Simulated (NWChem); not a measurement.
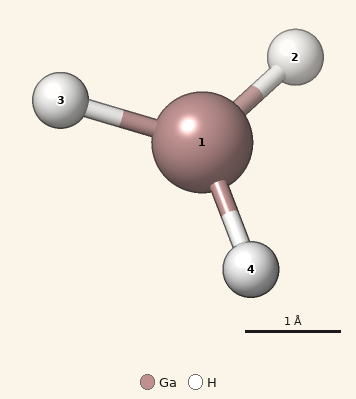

**Figure 1.** The input geometry (ball-and-stick view, seen at an oblique angle; atoms are numbered from 1 in the order of the input). Sticks mark near contacts.

# GaH₃: single-point calculation

System: GaH₃.
Method: BLYP/3-21G, RKS (NWChem 7.3.0).

Input:
```
start input
title "GaH3 BLYP"
memory total 2200 mb

geometry units bohr noautosym nocenter noautoz
  Ga -4.50006151 -6.95948337  1.42526924
  H  -2.96450786 -4.45266718  1.04745629
  H  -7.32724297 -6.84679900  2.30777134
  H  -3.20688413 -9.57894614  0.92528550
end

basis spherical bse
  * library 3-21G
end

dft
  xc becke88 lyp
  grid fine
  convergence energy 1e-08
  maxiter 100
  mulliken
  print low
end

task dft energy
```

Run on 1 thread of Intel Xeon @ 2.50GHz (Skylake/Cascade Lake), 16 GiB of memory available, shared host.

Launched with:
```bash
nwchem input.nw > input.out
```

Output:
```
Northwest Computational Chemistry Package (NWChem) 7.3.0
             --------------------------------------------------------

           Job information
           ---------------

    nwchem branch   = 7.3.0
    use scalapack   = T
    input           = input.nw
    prefix          = input.
    data base       = ./input.db
    status          = startup
    nproc           =        1

           Memory information
           ------------------

    heap     =     72089596 doubles =      550.0 Mbytes
    stack    =     72089601 doubles =      550.0 Mbytes
    global   =    144179200 doubles =     1100.0 Mbytes (distinct from heap & stack)
    total    =    288358397 doubles =     2200.0 Mbytes
    verify   = yes
    hardfail = no

           Directory information
           ---------------------

  0 permanent = .
  0 scratch   = .

                                NWChem Input Module
                                -------------------

                                     GaH3 BLYP
                                     ---------

                             Geometry "geometry" -> ""
                             -------------------------

 Output coordinates in a.u. (scale by  1.000000000 to convert to a.u.)

  No.       Tag          Charge          X              Y              Z
 ---- ---------------- ---------- -------------- -------------- --------------
    1 Ga                  31.0000    -4.50006151    -6.95948337     1.42526924
    2 H                    1.0000    -2.96450786    -4.45266718     1.04745629
    3 H                    1.0000    -7.32724297    -6.84679900     2.30777134
    4 H                    1.0000    -3.20688413    -9.57894614     0.92528550

      Atomic Mass
      -----------

      Ga                68.925700
      H                  1.007825

 Effective nuclear repulsion energy (a.u.)      31.9625506452

            Nuclear Dipole moment (a.u.)
            ----------------------------
        X                 Y               Z
 ---------------- ---------------- ----------------
  -153.0005417700  -236.6223967900    48.4638595700

            XYZ format geometry
            -------------------
     4
 geometry
 Ga                   -2.38133017    -3.68280026     0.75422006
 H                    -1.56875011    -2.35625017     0.55429004
 H                    -3.87741028    -3.62317026     1.22122009
 H                    -1.69701012    -5.06896037     0.48964004

 ==============================================================================
                                internuclear distances
 ------------------------------------------------------------------------------
       center one      |      center two      | atomic units |       a.u.
 ------------------------------------------------------------------------------
    2 H                |   1 Ga               |     2.96392  |     2.96392
    3 H                |   1 Ga               |     2.96386  |     2.96386
    4 H                |   1 Ga               |     2.96376  |     2.96376
 ------------------------------------------------------------------------------
                         number of included internuclear distances:          3
 ==============================================================================

 ==============================================================================
                                 internuclear angles
 ------------------------------------------------------------------------------
        center 1       |       center 2       |       center 3       |  degrees
 ------------------------------------------------------------------------------
    2 H                |   1 Ga               |   3 H                |   120.00
    2 H                |   1 Ga               |   4 H                |   120.00
    3 H                |   1 Ga               |   4 H                |   120.00
 ------------------------------------------------------------------------------
                            number of included internuclear angles:          3
 ==============================================================================

 Summary of "ao basis" -> "" (spherical)
 ------------------------------------------------------------------------------
       Tag                 Description            Shells   Functions and Types
 ---------------- ------------------------------  ------  ---------------------
 *                           3-21G                    on all atoms

                                 NWChem DFT Module
                                 -----------------

                                     GaH3 BLYP

                      Basis "ao basis" -> "ao basis" (spherical)
                      -----
  [basis functions not shown]

 Summary of "ao basis" -> "ao basis" (spherical)
 ------------------------------------------------------------------------------
       Tag                 Description            Shells   Functions and Types
 ---------------- ------------------------------  ------  ---------------------
 Ga                          3-21G                  10       22   5s4p1d
 H                           3-21G                   2        2   2s

  Caching 1-el integrals
   Time after variat. SCF:      0.1

     ---------------------------------------------
      Total Density - Mulliken Population Analysis
     ---------------------------------------------

    Atom       Charge   Shell Charges
 -----------   ------   -------------------------------------------------------
    1 Ga  31    30.35   2.00  2.00  6.00  2.00  5.95  0.83  0.86  0.38  0.37  9.97
    2 H    1     1.22   0.40  0.81
    3 H    1     1.22   0.40  0.81
    4 H    1     1.22   0.40  0.81
   Time prior to 1st pass:      0.1

           Memory utilization after 1st SCF pass:
           Heap Space remaining (MW):       37.14            37144276
          Stack Space remaining (MW):       72.09            72089300

   convergence    iter        energy       DeltaE   RMS-Dens  Diis-err    time
 ---------------- ----- ----------------- --------- --------- ---------  ------
 d= 0,ls=0.0,diis     1  -1917.1594542671 -1.95D+03  2.44D-02  9.04D-02     0.4
 d= 0,ls=0.0,diis     2  -1917.1796265903 -2.02D-02  5.60D-03  4.98D-03     0.6
 d= 0,ls=0.0,diis     3  -1917.1808293282 -1.20D-03  1.86D-03  1.16D-03     0.8
 d= 0,ls=0.0,diis     4  -1917.1811104701 -2.81D-04  1.17D-04  6.11D-06     1.1
 d= 0,ls=0.0,diis     5  -1917.1811116562 -1.19D-06  6.08D-07  2.21D-10     1.3
 d= 0,ls=0.0,diis     6  -1917.1811116562 -3.73D-11  2.13D-07  1.41D-11     1.6

         Total DFT energy =    -1917.181111656199
      One electron energy =    -2739.587932717810
           Coulomb energy =      866.595897230609
    Exchange-Corr. energy =      -76.151626814209
 Nuclear repulsion energy =       31.962550645211

 Numeric. integr. density =       34.000000812407

     Total iterative time =      1.5s

     ---------------------------------------------
      Total Density - Mulliken Population Analysis
     ---------------------------------------------

    Atom       Charge   Shell Charges
 -----------   ------   -------------------------------------------------------
    1 Ga  31    30.71   2.00  2.00  6.00  1.99  5.95  0.99  1.19  0.31  0.39  9.91
    2 H    1     1.10   0.42  0.68
    3 H    1     1.10   0.42  0.68
    4 H    1     1.10   0.42  0.68

     -------------------------------------------
      Total Density - Lowdin Population Analysis
     -------------------------------------------

    Atom       Charge   Shell Charges
 -----------   ------   -------------------------------------------------------
    1 Ga  31    30.80   2.00  2.00  5.99  1.98  5.87  0.77  1.20  0.44  0.63  9.91
    2 H    1     1.07   0.43  0.64
    3 H    1     1.07   0.43  0.64
    4 H    1     1.07   0.43  0.64

 Task  times  cpu:        1.5s     wall:        1.5s
 Total times  cpu:        1.6s     wall:        1.6s
```

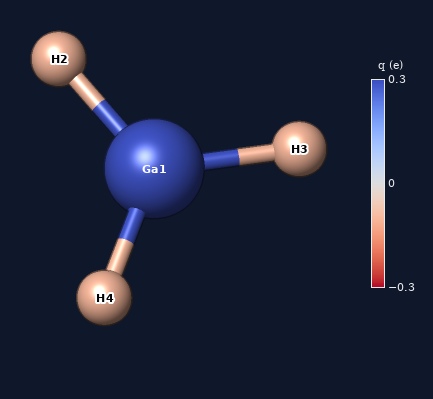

**Figure 2.** Mulliken charges, as the colour of each atom (ball-and-stick view, seen at a tilt; atoms are numbered from 1 in the order of the input). By element: Ga +0.29 and H −0.10 e.

Summary:

| quantity | value |
| --- | --- |
| outcome | converged |
| total energy | −1917.181112 hartree |
| wall time | 2.1 s |
| peak memory | 0.11 GiB |
